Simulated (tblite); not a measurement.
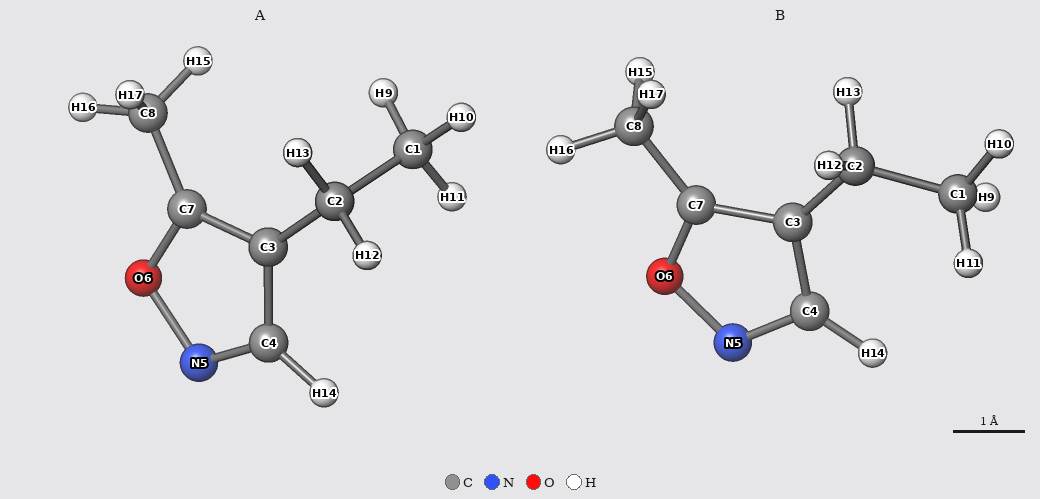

Two geometries of C6H9NO (charge +1, multiplicity 2), drawn at one scale. One is the start of a relaxation, the other its converged end. Style: ball-and-stick. Shown at a tilt.

These are results of tblite 0.8.0, GFN2-xTB geometry optimisation, gas phase, not measurements. 

Which geometry has the lower energy?

Answer. Structure B is the relaxed one. After 138 geometry steps the energy has fallen by 11.0 kcal/mol. H9 moves most after the best rigid fit: 1.89 Å. By element the largest moves are H 1.89 Å, C 0.82 Å, N 0.40 Å, O 0.09 Å. Near-neighbour distances that change, for instance: N5–O6 1.445 → 1.351 Å, O6–C7 1.390 → 1.318 Å, C4–H14 1.107 → 1.072 Å, C7–C8 1.472 → 1.460 Å. Among the angles between lasting bonds that change: C3–C4–H14 120.8° → 129.1°, N5–C4–H14 125.7° → 120.8°, H16–C8–H17 107.1° → 110.9°. Among other motions, torsion angles change about C2–C3 by about 85°, C7–C8 by about 25°. The run took 0.91 s on 1 thread of Arm Neoverse V1 (shared host).
